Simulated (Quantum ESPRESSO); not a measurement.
# 2H-MoSe2, 1 layer, stepped through biaxial strain, part 3 of 7

What law, if any, do the results for 2H-MoSe2, 1 layer follow against biaxial strain?

Quantum ESPRESSO 7.5; plane-wave DFT, PBE, GBRV ultrasoft pseudopotentials.

So far. Step 2 (Relaxing cell and ions of the reference):  The last row is no step: it is a fresh SCF in the final cell with a new plane-wave basis, +0 meV from the row before. Step 3 (Relaxing the ions, -4 %): The relaxation lowers the energy by 14 meV an atom.

### 4. SCF with pw.x, -4 %

The self-consistent run of this member.

The input, m0.scf.in:

```
&control
  prefix = 'm0.scf'
  outdir = './out'
  pseudo_dir = './pseudo'
  calculation = 'scf'
  tprnfor = .true.
/
&system
  ibrav = 0
  nat = 3
  ntyp = 2
  ecutwfc = 40
  ecutrho = 200
  occupations = 'smearing'
  smearing = 'fd'
  degauss = 0.002
  nbnd = 17
/
&electrons
  conv_thr = 1e-09
  mixing_beta = 0.4
  electron_maxstep = 120
  mixing_mode = 'plain'
/
ATOMIC_SPECIES
  Se  78.9710  se_pbe_v1.uspp.F.UPF
  Mo  95.9500  mo_pbe_v1.uspp.F.UPF
CELL_PARAMETERS angstrom
  3.18560168544000 0.00000000000000 0.00000000000000
  -1.59280084224000 2.75881198560000 0.00000000000000
  0.00000000000000 0.00000000000000 18.53106367400000
ATOMIC_POSITIONS crystal
  Se  0.333333333300 0.666666666700 0.407298071600
  Mo  0.000000000000 0.000000000000 0.500000000000
  Se  0.333333333300 0.666666666700 0.592701928400
K_POINTS automatic
  12 12 1 0 0 0
```

Started as:

```
OMP_NUM_THREADS=1 mpirun -n 4 pw.x -nk 4 -in m0.scf.in > m0.scf.out
```

Log:

```text
[banner, memory and clock lines left out]
Program PWSCF v.7.5 starts
[citation notice left out]

[...]
Message from routine setup:
[...]
bravais-lattice index     =            0
     lattice parameter (alat)  =       6.0199  a.u.
     unit-cell volume          =    1099.0325 (a.u.)^3
     number of atoms/cell      =            3
     number of atomic types    =            2
     number of electrons       =        26.00
     number of Kohn-Sham states=           17
     kinetic-energy cutoff     =      40.0000  Ry
     charge density cutoff     =     200.0000  Ry
     scf convergence threshold =      1.0E-09
     mixing beta               =       0.4000
     number of iterations used =            8  plain     mixing
     Exchange-correlation= SLA  PW   PBE  PBE
                           (   1   4   3   4   0   0   0)

[...]
PseudoPot. # 1 for Se read from file:
     ./pseudo/se_pbe_v1.uspp.F.UPF
     Pseudo is Ultrasoft + core correction, Zval =  6.0
     Generated by new atomic code, or converted to UPF format
     Using radial grid of  877 points,  6 beta functions with:
                l(1) =   0
                l(2) =   0
                l(3) =   1
                l(4) =   1
                l(5) =   2
                l(6) =   2
     Q(r) pseudized with  8 coefficients,  rinner =    1.300   1.300   1.300
                                                       1.300   1.300

     PseudoPot. # 2 for Mo read from file:
     ./pseudo/mo_pbe_v1.uspp.F.UPF
     Pseudo is Ultrasoft + core correction, Zval = 14.0
     Generated by new atomic code, or converted to UPF format
     Using radial grid of  889 points,  6 beta functions with:
                l(1) =   0
                l(2) =   0
                l(3) =   1
                l(4) =   1
                l(5) =   2
                l(6) =   2
     Q(r) pseudized with  6 coefficients,  rinner =    1.000   1.000   1.000
                                                       1.000   1.000

     atomic species   valence    mass     pseudopotential
     Se                6.00    78.97100     Se( 1.00)
     Mo               14.00    95.95000     Mo( 1.00)

     12 Sym. Ops. (no inversion) found

[...]
number of k points=    19  Fermi-Dirac smearing, width (Ry)=  0.0020
[...]
Dense  grid:    52579 G-vectors     FFT dimensions: (  27,  27, 160)

     Smooth grid:    37461 G-vectors     FFT dimensions: (  25,  25, 144)

     Initial potential from superposition of free atoms

     starting charge      25.9988, renormalised to      26.0000

     negative rho (up, down):  2.267E-03 0.000E+00
     Starting wfcs are   21 randomized atomic wfcs

     per-process dynamical memory:    42.6 Mb

     Self-consistent Calculation

     iteration #  1     ecut=    40.00 Ry     beta= 0.40
     Davidson diagonalization with overlap
     ethr =  1.00E-02,  avg # of iterations =  2.0

     negative rho (up, down):  2.339E-03 0.000E+00

     total energy              =    -226.55871279 Ry
     estimated scf accuracy    <       0.30454332 Ry

     iteration #  2     ecut=    40.00 Ry     beta= 0.40
[...]
negative rho (up, down):  2.267E-03 0.000E+00

[...]
total energy              =    -226.57957914 Ry
     estimated scf accuracy    <       0.95244911 Ry

     iteration #  3     ecut=    40.00 Ry     beta= 0.40
[...]
negative rho (up, down):  2.277E-03 0.000E+00

[...]
total energy              =    -226.68070283 Ry
     estimated scf accuracy    <       0.00926185 Ry

     iteration #  4     ecut=    40.00 Ry     beta= 0.40
[...]
negative rho (up, down):  2.297E-03 0.000E+00

[...]
total energy              =    -226.68296061 Ry
     estimated scf accuracy    <       0.00831790 Ry

     iteration #  5     ecut=    40.00 Ry     beta= 0.40
[...]
negative rho (up, down):  2.312E-03 0.000E+00

[...]
total energy              =    -226.68400814 Ry
     estimated scf accuracy    <       0.00028049 Ry

     iteration #  6     ecut=    40.00 Ry     beta= 0.40
[...]
negative rho (up, down):  2.318E-03 0.000E+00

[...]
total energy              =    -226.68411577 Ry
     estimated scf accuracy    <       0.00001260 Ry

     iteration #  7     ecut=    40.00 Ry     beta= 0.40
[...]
negative rho (up, down):  2.324E-03 0.000E+00

[...]
total energy              =    -226.68412431 Ry
     estimated scf accuracy    <       0.00000328 Ry

     iteration #  8     ecut=    40.00 Ry     beta= 0.40
[...]
negative rho (up, down):  2.325E-03 0.000E+00

[...]
total energy              =    -226.68412496 Ry
     estimated scf accuracy    <       0.00000017 Ry

     iteration #  9     ecut=    40.00 Ry     beta= 0.40
[...]
negative rho (up, down):  2.327E-03 0.000E+00

[...]
total energy              =    -226.68412517 Ry
     estimated scf accuracy    <       0.00000003 Ry

     iteration # 10     ecut=    40.00 Ry     beta= 0.40
[...]
negative rho (up, down):  2.327E-03 0.000E+00

[...]
total energy              =    -226.68412518 Ry
     estimated scf accuracy    <          3.2E-09 Ry

     iteration # 11     ecut=    40.00 Ry     beta= 0.40
[...]
negative rho (up, down):  2.328E-03 0.000E+00

[...]
End of self-consistent calculation

          k = 0.0000 0.0000 0.0000 (  4619 PWs)   bands (ev):

   -60.1940 -34.4153 -34.1044 -34.1044 -14.0054 -13.0642  -5.1401  -1.7660
    -1.3056  -1.3056  -0.2572  -0.2572  -0.1741   3.7716   3.7716   3.9354
     3.9354

          k = 0.0000 0.0962 0.0000 (  4649 PWs)   bands (ev):

   -60.1916 -34.4102 -34.1291 -34.1100 -13.8959 -12.9984  -5.0052  -1.9457
    -1.5796  -1.1948  -0.4334  -0.2605  -0.1643   3.3974   3.4396   3.7697
     3.9111

[...]
the Fermi energy is     1.2286 ev

!    total energy              =    -226.68412518 Ry
     estimated scf accuracy    <          4.0E-10 Ry
     smearing contrib. (-TS)   =      -0.00000000 Ry
     internal energy E=F+TS    =    -226.68412518 Ry

     The total energy is F=E-TS. E is the sum of the following terms:
     one-electron contribution =    -949.25314041 Ry
     hartree contribution      =     476.68338508 Ry
     xc contribution           =     -78.92215760 Ry
     ewald contribution        =     324.80778775 Ry

     convergence has been achieved in  11 iterations

     negative rho (up, down):  2.328E-03 0.000E+00

     Forces acting on atoms (cartesian axes, Ry/au):

     atom    1 type  1   force =     0.00000000    0.00000000   -0.00000123
     atom    2 type  2   force =     0.00000000    0.00000000    0.00000000
     atom    3 type  1   force =     0.00000000    0.00000000    0.00000123

     Total force =     0.000002     Total SCF correction =     0.000001
     SCF correction compared to forces is large: reduce conv_thr to get better values

[...]
```

Wall time 13 s (4 MPI ranks of Arm Neoverse V1, shared host); peak memory 0.44 GiB; 51 s of CPU time.

Read from the output:

```
free energy                          : -3084.1946 eV
Fermi energy                         : 1.229 eV
valence top, on the run's zero       : 0.5857 eV
conduction bottom, on the run's zero : 1.984 eV
gap by band count                    : 1.398 eV
```

### 5. Electrostatic potential, -4 %

plot_num = 11 writes the bare and Hartree potential, from which vacuum levels or, in a crystal, the mean potential are read.

The input, m0.pot.in:

```
&inputpp
  prefix = 'm0.scf'
  outdir = './out'
  filplot = 'm0.pot.dat'
  plot_num = 11
/
```

Started as:

```
OMP_NUM_THREADS=1 mpirun -n 4 pp.x -in m0.pot.in > m0.pot.out
```

Log:

```text
[banner, memory and clock lines left out]
Program POST-PROC v.7.5 starts

          URL

     ./out/m0.scf.save/

     IMPORTANT: XC functional enforced from input :
     Exchange-correlation= PBE
                           (   1   4   3   4   0   0   0)
     Any further DFT definition will be discarded
     Please, verify this is what you really want

     negative rho (up, down):  2.328E-03 0.000E+00

     Calling punch_plot, plot_num =  11
     Writing data to file  m0.pot.dat
     Message from routine chdens:
     namelist plot not found or invalid, exiting
```

It took 0.96 s on 4 MPI ranks; peak memory 0.09 GiB.

Read from the output:

- slope of the potential above: 8.91e-5 eV/Å
- upper vacuum line continued to the top atoms, over the valence top: 5.144 eV
- slope of the potential below: -7.46e-5 eV/Å
- lower vacuum line continued to the bottom atoms, over the valence top: 5.144 eV
- vacuum level at the upper face over the valence top of the mesh: 5.145 eV
- vacuum level at the lower face over the valence top of the mesh: 5.145 eV

Electrostatic potential energy of an electron; zero at the highest filled level of the SCF mesh. Table of potential energy, planar mean by z:

```
z (Å)  potential energy, planar mean (eV)
    0                                5.14
    1                                5.14
    2                                5.14
    3                                5.14
    4                                5.14
    5                                5.11
    6                                4.58
    7                               -5.96
    8                               -10.2
    9                               -21.9
   10                               -6.61
   11                               -17.6
   12                                2.35
   13                                5.00
   14                                5.14
   15                                5.14
   16                                5.14
   17                                5.14
   18                                5.14
```

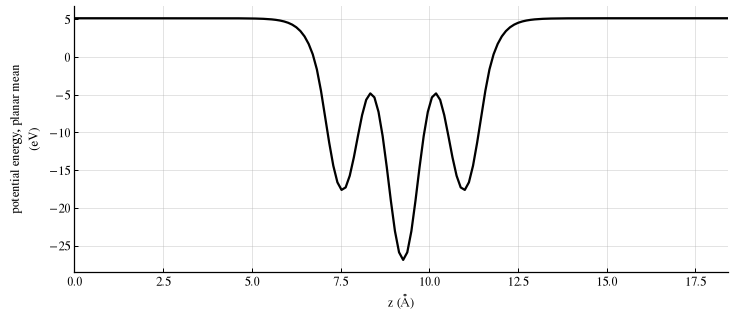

Potential energy, planar mean, plotted against z.

[end of part 3 of 7]

[Logs are printed without paths, hosts, clocks, repeated set-up lines and the standing remarks that a program may print on its own settings, such as how far it seeks lower states.]

[Hosts, paths, dates, database ids (printed as entryN), source tags and the programs' standing remarks are cut or masked in the printed files.]

[Maps of the electrostatic potential energy from the unnamed code leave out the sawtooth potential of an applied field or a dipole correction, so their vacuum need not be flat; planar profiles and work functions include it.]
